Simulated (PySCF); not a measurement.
## C$_{3}$H$_{10}$GaNOS: spin–spin coupling calculation

System: C$_{3}$H$_{10}$GaNOS.
Method: revPBE/def2-SVP indirect spin-spin coupling, non-relativistic, gas phase (PySCF 2.14.0).

Some settings of this run were made unusual or wrong on purpose. The geometry comes from this level: GFN2-xTB.

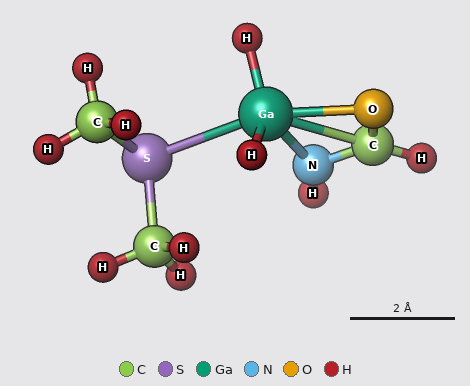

Fig. 1: The structure as given in the input (ball-and-stick view, seen at a tilt). Sticks mark near contacts.

The input
```
{"job": {"kind": "j", "xc": "revPBE", "basis": "def2-SVP", "scf": {"max_cycle": 66}}, "charge": 0, "multiplicity": 1}
C     -1.990849     1.493439    -0.392306
S     -1.093455     0.015238    -0.932292
C     -1.680374    -1.163969     0.313096
Ga     1.132235     0.700380     0.312128
N      1.902627    -1.052450    -0.219348
C      3.008104    -0.744376     0.407447
O      3.068445     0.346251     1.014289
H     -1.741244     2.285459    -1.092009
H     -3.056880     1.290027    -0.424868
H     -1.675264     1.773701     0.612463
H     -2.764119    -1.209605     0.273399
H     -1.259660    -2.131446     0.056067
H     -1.337889    -0.858931     1.302012
H      0.354929     0.730595     1.650905
H      1.373664     1.886917    -0.632286
H      1.876128    -1.930196    -0.723819
H      3.876602    -1.419002     0.413596
```

The first line tells a small driver script what to run in PySCF; the rest is the geometry in Å.

Run on 1 CPU thread, shared host.

Run as:
```bash
OMP_NUM_THREADS=1 python <driver script> task.json out
```

Log
```
final grid: 134584 points
cycle   1  E = -2572.3370318351  dE =  1.646e-01  |g| = 1.049e+00  |ddm| = 4.217e+00
cycle   2  E = -2571.1804379455  dE =  1.157e+00  |g| = 2.511e+00  |ddm| = 3.671e+00
cycle   3  E = -2572.4077494241  dE = -1.227e+00  |g| = 7.596e-01  |ddm| = 3.328e+00
cycle   4  E = -2572.5267861789  dE = -1.190e-01  |g| = 1.665e-01  |ddm| = 7.221e-01
cycle   5  E = -2572.5298942978  dE = -3.108e-03  |g| = 1.271e-01  |ddm| = 2.229e-01
cycle   6  E = -2572.5330903795  dE = -3.196e-03  |g| = 1.740e-02  |ddm| = 1.043e-01
cycle   7  E = -2572.5331625977  dE = -7.222e-05  |g| = 5.023e-03  |ddm| = 2.645e-02
cycle   8  E = -2572.5331695577  dE = -6.960e-06  |g| = 1.400e-03  |ddm| = 8.044e-03
cycle   9  E = -2572.5331700235  dE = -4.658e-07  |g| = 4.724e-04  |ddm| = 1.762e-03
cycle  10  E = -2572.5331700747  dE = -5.120e-08  |g| = 1.292e-04  |ddm| = 6.127e-04
cycle  11  E = -2572.5331700783  dE = -3.542e-09  |g| = 5.470e-05  |ddm| = 2.183e-04
cycle  12  E = -2572.5331700790  dE = -7.353e-10  |g| = 1.218e-05  |ddm| = 6.668e-05
converged SCF energy = -2572.5331700790

Indirect spin-spin couplings (Hz)
  i      j    bonds     total        FC       PSO       DSO        SD
  0 C    1 S    1    -13.182   -14.074     0.846     0.045         -
  0 C    2 C    2     -1.640    -1.616    -0.039     0.016         -
  0 C    4 N    3     -1.087    -1.116     0.008     0.028    -0.007
  0 C    7 H    1    179.309   177.980     0.508     0.821         -
  0 C    8 H    1    178.902   177.552     0.541     0.810         -
  0 C    9 H    1    180.108   178.812     0.408     0.888         -
  0 C   10 H    3      2.650     2.509     0.023     0.118         -
  0 C   11 H    3      9.755     9.963     0.227    -0.435         -
  0 C   12 H    3      1.560     1.430     0.020     0.110         -
  0 C   13 H    3      4.301     4.099    -0.084     0.286         -
  0 C   14 H    3      1.388     1.248    -0.041     0.181         -
  0 C   15 H    4     -0.253    -0.066     0.110    -0.296         -
  0 C   16 H    5      0.594     0.768     0.128    -0.303         -
  1 S    2 C    1    -13.490   -14.390     0.854     0.046         -
  1 S    4 N    2     -4.123    -4.131     0.008    -0.007     0.007
  1 S    5 C    3      0.591     0.595     0.019    -0.023         -
  1 S    7 H    2      4.126     3.691     0.436    -0.001         -
  1 S    8 H    2     -0.182    -0.339     0.177    -0.020         -
  1 S    9 H    2      0.042    -0.177     0.223    -0.003         -
  1 S   10 H    2     -0.139    -0.321     0.201    -0.019         -
  1 S   11 H    2      4.265     3.855     0.410     0.001         -
  1 S   12 H    2      0.033    -0.178     0.212    -0.001         -
  1 S   13 H    2      1.202     1.238    -0.062     0.025         -
  1 S   14 H    2      5.293     5.289    -0.011     0.016         -
  1 S   15 H    3     -0.053    -0.116     0.037     0.026         -
  2 C    4 N    3     -0.035    -0.027     0.011    -0.022     0.003
  2 C    7 H    3      9.921    10.131     0.229    -0.439         -
  2 C    8 H    3      2.353     2.221     0.027     0.105         -
  2 C    9 H    3      1.896     1.762     0.010     0.124         -
  2 C   10 H    1    177.749   176.399     0.535     0.815         -
  2 C   11 H    1    177.876   176.509     0.528     0.839         -
  2 C   12 H    1    181.446   180.182     0.371     0.892         -
  2 C   13 H    3      6.385     6.126    -0.123     0.382         -
  2 C   14 H    3      3.822     4.227     0.073    -0.478         -
  4 N    5 C    1    -29.229   -33.032     4.265    -0.151    -0.312
  4 N    6 O    2      6.574     7.211    -1.730    -0.002     1.095
  4 N    8 H    4     -1.437    -1.506    -0.039     0.113    -0.005
  4 N    9 H    4     -0.236    -0.350    -0.005     0.121    -0.003
  4 N   10 H    4      0.206     0.182    -0.043     0.065     0.002
  4 N   11 H    4     -0.230    -0.149     0.068    -0.162     0.012
  4 N   13 H    2     -2.143    -2.378    -0.013     0.246     0.001
  4 N   14 H    2     -1.150    -1.401    -0.015     0.266    -0.001
  4 N   15 H    1   -100.481   -97.561    -2.198    -0.533    -0.190
  4 N   16 H    2     -7.151    -7.732     0.491     0.108    -0.018
  5 C    6 O    1     24.706    15.104     9.775    -0.173         -
  5 C    7 H    5     -0.253    -0.006     0.081    -0.328         -
  5 C    8 H    5     -0.157     0.054     0.122    -0.333         -
  5 C    9 H    5     -0.330    -0.023     0.051    -0.358         -
  5 C   10 H    5     -0.191    -0.055     0.142    -0.278         -
  5 C   13 H    3      0.602     1.143    -0.025    -0.516         -
  5 C   14 H    3      0.992     1.526    -0.010    -0.524         -
  5 C   15 H    2     -3.819    -2.142    -1.342    -0.334         -
  5 C   16 H    1    230.941   230.220    -0.705     1.427         -
  6 O    8 H    6      0.190     0.054    -0.049     0.185         -
  6 O   13 H    4     -5.779    -5.910     0.048     0.083         -
  6 O   14 H    4     -6.358    -6.496     0.031     0.108         -
  6 O   15 H    3     -3.809    -4.660     0.442     0.409         -
  6 O   16 H    2    -15.240   -16.489     1.055     0.194         -
  7 H    8 H    2    -11.322   -11.213     2.212    -2.322         -
  7 H    9 H    2    -11.340   -11.450     2.107    -1.997         -
  7 H   10 H    4     -0.694    -0.205     0.848    -1.337         -
  7 H   11 H    4      1.196     2.049     1.059    -1.912         -
  7 H   12 H    4     -0.921    -0.421     0.855    -1.355         -
  7 H   14 H    4      1.431     0.268    -0.555     1.718         -
  7 H   15 H    5     -0.607     0.003     0.445    -1.054         -
  7 H   16 H    6     -0.606    -0.008     0.475    -1.073         -
  8 H    9 H    2     -8.576    -8.541     2.161    -2.196         -
  8 H   10 H    4      1.027     0.267    -0.901     1.661         -
  8 H   11 H    4     -0.708    -0.224     0.818    -1.302         -
  8 H   12 H    4      0.357     0.257     0.255    -0.155         -
  8 H   14 H    4     -0.460    -0.143     0.610    -0.927         -
  8 H   15 H    5     -0.565    -0.023     0.503    -1.044         -
  8 H   16 H    6     -0.315     0.224     0.536    -1.075         -
  9 H   10 H    4      0.353     0.199     0.193    -0.040         -
  9 H   11 H    4     -0.919    -0.424     0.857    -1.352         -
  9 H   12 H    4      1.314     0.409    -0.832     1.736         -
  9 H   13 H    4      1.718    -0.404    -1.301     3.423         -
  9 H   14 H    4      0.432     0.085    -0.298     0.646         -
  9 H   15 H    5     -0.728     0.026     0.485    -1.239         -
  9 H   16 H    6     -0.691     0.014     0.463    -1.168         -
 10 H   11 H    2    -11.310   -11.211     2.172    -2.270         -
 10 H   12 H    2     -8.706    -8.669     2.128    -2.165         -
 10 H   13 H    4      0.170    -0.135     0.404    -0.098         -
 10 H   14 H    4      1.243     2.322     0.582    -1.661         -
 10 H   15 H    5     -0.168     0.036     0.479    -0.682         -
 10 H   16 H    6     -0.404    -0.003     0.567    -0.968         -
 11 H   12 H    2    -11.174   -11.269     2.054    -1.959         -
 11 H   13 H    4      0.203    -0.114     0.191     0.127         -
 11 H   14 H    4     -1.551    -0.103     0.445    -1.893         -
 11 H   15 H    5      0.805     0.043    -0.783     1.545         -
 12 H   13 H    4      1.985    -0.486    -1.549     4.020         -
 12 H   14 H    4     -1.355     0.497     0.250    -2.102         -
 12 H   16 H    6     -0.307    -0.004     0.354    -0.657         -
 13 H   14 H    2     17.050    22.740     0.536    -6.226         -
 13 H   15 H    3     -0.895     0.709     0.960    -2.564         -
 14 H   15 H    3     -1.038     0.538     0.935    -2.512         -
 14 H   16 H    4     -0.240     0.910     0.881    -2.032         -
 15 H   16 H    3      1.226     1.262     0.128    -0.163         -
```

What the run reported

| quantity | value |
| --- | --- |
| outcome | converged |
| total energy | −2572.533170 hartree |
| HOMO | −5.78 eV |
| LUMO | −0.26 eV |
| dipole moment | 4.39 D |
| wall time | 35 s |
| peak memory | 0.79 GiB |

Diagnosis

Some settings of this run were drawn to be unusual or wrong. It converged; results that depend on the unusual settings are not reference values. Spin–orbit coupling is left out, which matters for the heavy atoms.

Hardware: one thread of Intel Xeon at 2.6 GHz. The machine was shared with other jobs.
